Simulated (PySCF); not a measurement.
# FCI/STO-3G run of CaO (Calcium monoxide)

Aim: the energy change on altering one bond length of CaO (Calcium monoxide) at FCI/STO-3G, from 2 runs. The job is set up through a Python script.

Program for the calculation: PySCF 2.14.0.

8 further runs of the same task are left out: 8 set aside as unsound or not needed.

**1. Starting point**

The species is CaO (2 atoms), meant as a singlet with charge 0. As SMILES, `[O]=[Ca]`. The shape comes from GFN2-xTB, which is rough for such elements, and wasn't checked as a minimum.

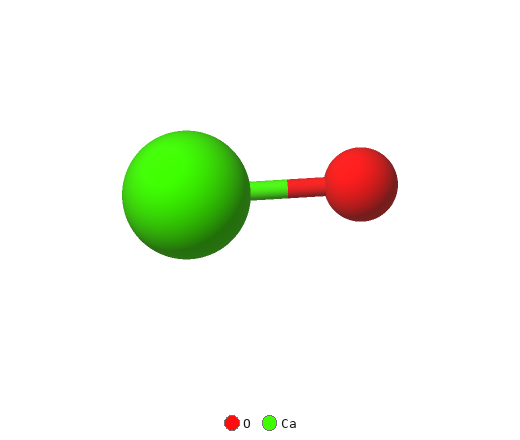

The structure, seen from a chosen angle (oxygen red, calcium green).

**2. The energy at FCI/STO-3G**

Input file input.py:

```python
from pyscf import gto, scf, mcscf
from pyscf import fci

system = gto.M(
    atom='''
O    0.000000   0.000000   0.000000
Ca   0.000000   0.000000   1.845680
''',
    verbose=3,
    basis='sto-3g',
    charge=0,
    max_memory=1860,
)

hf = scf.RHF(system)
hf.conv_tol = 1e-10
hf.kernel()
if not hf.converged:
    hf = hf.newton().run(hf.mo_coeff, hf.mo_occ)

cas = mcscf.CASCI(hf, hf.mo_coeff.shape[-1] - 6, (system.nelec[0] - 6, system.nelec[1] - 6))  # full CI above the frozen core
cas.fcisolver = fci.direct_spin0.FCI(system)  # even spin states alone
cas.kernel()
print('<S^2> = %.4f' % cas.fcisolver.spin_square(cas.ci, cas.ncas, cas.nelecas)[0])
e_tot = cas.e_tot
print('E = %.10f Eh' % e_tot)
```

Command:

```bash
$ OMP_NUM_THREADS=1 python input.py
```

The program printed:

```text
converged SCF energy = -743.587091028502
CASCI E = -743.748712027606  E(CI) = -68.5964138389199  S^2 = 0.0000000
<S^2> = 0.0000
E = -743.7487120276 Eh
```

It took 1.4 s on 1 thread of AMD EPYC 9R45 (Zen 5), shared host; peak memory 0.17 GiB.

**3. The distorted shape at the same level**

Input file geometry.xyz:

```xyz
2

O      0.000000     0.000000    -3.322220
Ca     0.000000     0.000000     1.845680
```

Input file run.py:

```python
from pyscf import gto, mcscf
from pyscf import fci

mol = gto.M(
    atom='geometry.xyz',
    charge=0,
    basis='sto-3g',
    verbose=4,
    max_memory=1860,
)

mf = mol.RHF()
mf.conv_tol = 1e-10
mf.kernel()
if not mf.converged:
    mf = mf.newton().run(mf.mo_coeff, mf.mo_occ)

cas = mcscf.CASCI(mf, mf.mo_coeff.shape[-1] - 6, (mol.nelec[0] - 6, mol.nelec[1] - 6))  # full CI above the frozen core
cas.fcisolver = fci.direct_spin0.FCI(mol)  # even spin states alone
cas.kernel()
print('<S^2> = %.4f' % cas.fcisolver.spin_square(cas.ci, cas.ncas, cas.nelecas)[0])
energy = cas.e_tot
print('Final energy', energy)
```

Command:

```bash
$ OMP_NUM_THREADS=1 python run.py
```

The program printed:

```text
PySCF version 2.14.0

[INPUT] num. atoms = 2
[INPUT] num. electrons = 28
[INPUT] charge = 0
[INPUT] spin (= nelec alpha-beta = 2S) = 0
[INPUT] symmetry False subgroup None
[INPUT] Mole.unit = angstrom
[INPUT] Symbol           X                Y                Z      unit          X                Y                Z       unit  Magmom
[INPUT]  1 O      0.000000000000   0.000000000000  -3.322220000000 AA    0.000000000000   0.000000000000  -6.278085925553 Bohr   0.0
[INPUT]  2 Ca     0.000000000000   0.000000000000   1.845680000000 AA    0.000000000000   0.000000000000   3.487829713587 Bohr   0.0

nuclear repulsion = 16.383512402949
number of shells = 10
number of NR pGTOs = 54
number of NR cGTOs = 18
basis = sto-3g
ecp = {}

******** <class 'pyscf.scf.hf.RHF'> ********
method = RHF
initial guess = minao
damping factor = 0
level_shift factor = 0
DIIS = <class 'pyscf.scf.diis.CDIIS'>
diis_start_cycle = 1
diis_space = 8
diis_damp = 0
SCF conv_tol = 1e-10
SCF conv_tol_grad = None
SCF max_cycles = 50
direct_scf = True
direct_scf_tol = 1e-13
Set gradient conv threshold to 1e-05
Initial guess from minao.
init E= -742.684028925704
  HOMO = -0.302769137160545  LUMO = -0.190737319564573  gap/eV = 3.04854
cycle= 1 E= -742.155317263  delta_E= 0.529  |g|= 0.125  |ddm|= 2.73
  HOMO = -0.0324542638800172  LUMO = 0.10766710238009  gap/eV = 3.81290
cycle= 2 E= -727.049974858629  delta_E= 15.1  |g|= 0.521  |ddm|= 6.91
  HOMO = 0.0140782042852813  LUMO = 0.030221417555111  gap/eV = 0.43928
cycle= 3 E= -736.330080947256  delta_E= -9.28  |g|= 0.353  |ddm|= 3.59
  HOMO = 0.0850299813172909  LUMO = 0.124072359002759  gap/eV = 1.06240
cycle= 4 E= -736.376113979538  delta_E= -0.046  |g|= 0.311  |ddm|= 0.325
  HOMO = -0.0641505613428296  LUMO = -0.0322703982302584  gap/eV = 0.86750
cycle= 5 E= -742.212909162613  delta_E= -5.84  |g|= 0.388  |ddm|= 5.87
  HOMO = 0.0944560938302145  LUMO = 0.131152816438155  gap/eV = 0.99857
cycle= 6 E= -736.387891575199  delta_E= 5.83  |g|= 0.322  |ddm|= 5.87

WARN: HOMO 0.0866661836196862 == LUMO 0.0866661836196871

cycle= 7 E= -743.641805980361  delta_E= -7.25  |g|= 0.0985  |ddm|= 4.88
  HOMO = 0.0991478691174806  LUMO = 0.110141288440541  gap/eV = 0.29915
cycle= 8 E= -736.401528969267  delta_E= 7.24  |g|= 0.462  |ddm|= 4.88
  HOMO = 0.0999719295923092  LUMO = 0.109419354158394  gap/eV = 0.25708
cycle= 9 E= -736.407591409445  delta_E= -0.00606  |g|= 0.499  |ddm|= 0.0253
  HOMO = -0.00113480828293222  LUMO = 0.12718454441255  gap/eV = 3.49175
cycle= 10 E= -743.640073365292  delta_E= -7.23  |g|= 0.105  |ddm|= 4.88
  HOMO = -0.0231763044867559  LUMO = 0.130945990472738  gap/eV = 4.19388
cycle= 11 E= -743.644835834202  delta_E= -0.00476  |g|= 0.0791  |ddm|= 0.136
  HOMO = -0.162914617097777  LUMO = 0.126417289052497  gap/eV = 7.87312
cycle= 12 E= -743.649054763193  delta_E= -0.00422  |g|= 0.0405  |ddm|= 0.196
  HOMO = -0.0524399857622835  LUMO = 0.106285845594072  gap/eV = 4.31915
cycle= 13 E= -743.647676320588  delta_E= 0.00138  |g|= 0.0571  |ddm|= 0.0935
  HOMO = -0.154875579270248  LUMO = 0.200009763605413  gap/eV = 9.65692
cycle= 14 E= -743.650657738416  delta_E= -0.00298  |g|= 0.00735  |ddm|= 0.231
  HOMO = -0.148718309203643  LUMO = 0.207347355309171  gap/eV = 9.68904
cycle= 15 E= -743.650709944055  delta_E= -5.22e-05  |g|= 0.000388  |ddm|= 0.0257
  HOMO = -0.148376957318955  LUMO = 0.207711293467896  gap/eV = 9.68965
cycle= 16 E= -743.6507100825  delta_E= -1.38e-07  |g|= 9.74e-06  |ddm|= 0.00134
  HOMO = -0.148391352872701  LUMO = 0.207699764349882  gap/eV = 9.68973
cycle= 17 E= -743.650710082576  delta_E= -7.67e-11  |g|= 5.55e-07  |ddm|= 3.87e-05
  HOMO = -0.148390982954956  LUMO = 0.207700216881686  gap/eV = 9.68974
Extra cycle  E= -743.650710082576  delta_E=    0  |g|= 1.02e-07  |ddm|= 1.24e-06
converged SCF energy = -743.650710082576

******** <class 'pyscf.mcscf.casci.CASCI'> ********
CAS (8e+8e, 12o), ncore = 6, nvir = 0
natorb = False
canonicalization = True
sorting_mo_energy = False
******** <class 'pyscf.fci.direct_spin0.FCISolver'> ********
max. cycles = 100
conv_tol = 1e-10
davidson only = False
linear dependence = 1e-14
level shift = 0.001
max iter space = 12
nroots = 1
pspace_size = 400
spin = None
Density matrix diagonal elements [1.99995183 1.99887129 1.99887117 1.99887169 1.99999643 1.99999588
 1.00000264 1.8652808  0.04631979 0.04611469 0.04592637 0.99979742]
CASCI converged
CASCI E = -743.731087267921  E(CI) = -57.5200505192906  S^2 = 0.0000000
<S^2> = 0.0000
Final energy -743.7310872679209
```

It took 0.84 s on 1 thread of AMD EPYC 9R45 (Zen 5), shared host; peak memory 0.16 GiB.

**4. Results**

Level: FCI/STO-3G, 6 core orbitals frozen.

| quantity | value |
| --- | --- |
| first shape: total energy | -743.74871 Eh |
| first shape: dipole moment (Hartree–Fock density) | 0.05 D |
| first shape: HOMO energy (Hartree–Fock orbitals) | -3.87 eV |
| first shape: LUMO energy (Hartree–Fock orbitals) | 4.07 eV |
| first shape: HOMO–LUMO gap (Hartree–Fock orbitals) | 7.94 eV |
| first shape: correlation energy (6 core orbitals frozen) | -161.6 mEh |
| distorted shape: total energy | -743.73109 Eh |
| distorted shape: dipole moment (Hartree–Fock density) | 0.03 D |
| distorted shape: HOMO energy (Hartree–Fock orbitals) | -4.04 eV |
| distorted shape: LUMO energy (Hartree–Fock orbitals) | 5.65 eV |
| distorted shape: HOMO–LUMO gap (Hartree–Fock orbitals) | 9.69 eV |
| distorted shape: correlation energy (6 core orbitals frozen) | -80.4 mEh |
| energy change with the O1–Ca2 bond stretched from 1.846 to 5.168 Å | 0.480 eV |

With the O1–Ca2 bond stretched from 1.846 to 5.168 Å the energy rises by 0.48 eV (11.1 kcal/mol). The first shape isn't relaxed at this level, so the change isn't measured from a minimum. The minimal basis adds a large error of its own.
